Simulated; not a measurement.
# Run report: C$_{4}$F$_{5}$, single-point calculation

C$_{4}$F$_{5}$, multiplicity 2, computed with PBE0/def2-SVP, UKS, dispersion D4.

The geometry was optimised with r2SCAN/def2-SVP.

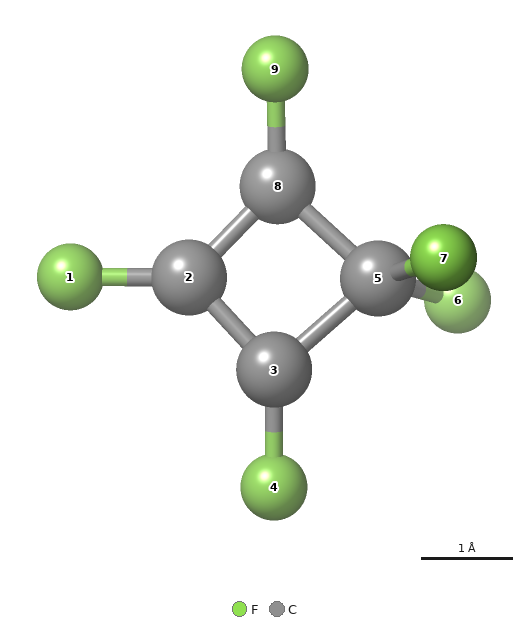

**Figure 1.** The structure as given in the input (ball-and-stick view, seen on its broad side; atoms are numbered from 1 in the order of the input).

### The input
```yaml
crystal:
  periodic: [false, false, false]
  atoms:
    - {symbol: F, position_ang: [0.052118, -2.354952, 0.677110]}
    - {symbol: C, position_ang: [0.021792, -1.137788, 0.201485]}
    - {symbol: C, position_ang: [-0.576865, -0.567086, -0.930379]}
    - {symbol: F, position_ang: [-1.674321, -0.870379, -1.596425]}
    - {symbol: C, position_ang: [-0.024023, 0.801441, -0.558180]}
    - {symbol: F, position_ang: [-0.957889, 1.740795, -0.302352]}
    - {symbol: F, position_ang: [0.877245, 1.350178, -1.399162]}
    - {symbol: C, position_ang: [0.576622, 0.074824, 0.637171]}
    - {symbol: F, position_ang: [1.678692, 0.348547, 1.308771]}
basis:
  gaussian: {orbitals: def2-SVP}
magnetization: {spin_polarized: true, initial_magnetization: 1}
hamiltonian: {xc: {name: PBE0}, dispersion: d4}
```

Launch command:
```bash
dft run molecule.yaml --threads 8 --pin off --max-ram 17400MiB --events-out events.jsonl --progress --plain --runs-dir runs
```

### Output
```
Functional definition: PBE0
  name "PBE0"
  parameter a = 0.25
  parameter kappa = 0.804
  parameter beta = 0.06672455060314922
  exchange = (1 - a)*pbe_x(kappa = kappa, mu = beta*pi^2/3) + a*exact_x
  correlation = pbe_c(beta = beta)
1232 factors; integrals over basis functions are off by at most 1.0e-3 eV
mean field evaluation 1: about -17694.7354 eV, gradient 2.5e1 eV
mean field evaluation 2: about -17695.2799 eV, gradient 2.3e1 eV
mean field evaluation 4: about -17696.8438 eV, gradient 1.1e0 eV
mean field evaluation 8: about -17697.2135 eV, gradient 1.5e-1 eV
mean field evaluation 16: about -17697.2137 eV, gradient 3.0e-4 eV
mean field -17697.21368729 eV, -650.3606074055 hartree, gradient 1.4e-5 eV, S^2 0.788348; 0 other end points of the search recorded, 0 dependent functions left out
reference -17697.21369972 eV, -650.3606078626 hartree; 35, 34 occupied and 91, 92 virtual orbitals, 1232 factors
Total energy: -17697.39232711 eV, -650.3671722980 hartree
```

### Results in brief

```csv
quantity,value
outcome,converged
total energy,−650.367172 hartree
SCF energy,−650.360608 hartree
dispersion energy,−0.006564 hartree
basis functions,126
⟨S²⟩,0.788
SCF solution under orbital rotations,stable
hardware,"8 threads of AMD EPYC (Zen 5), 64 GiB of memory available, shared host"
wall time,0.64 s (CPU time 4.2 s)
peak memory,0.46 GiB
```
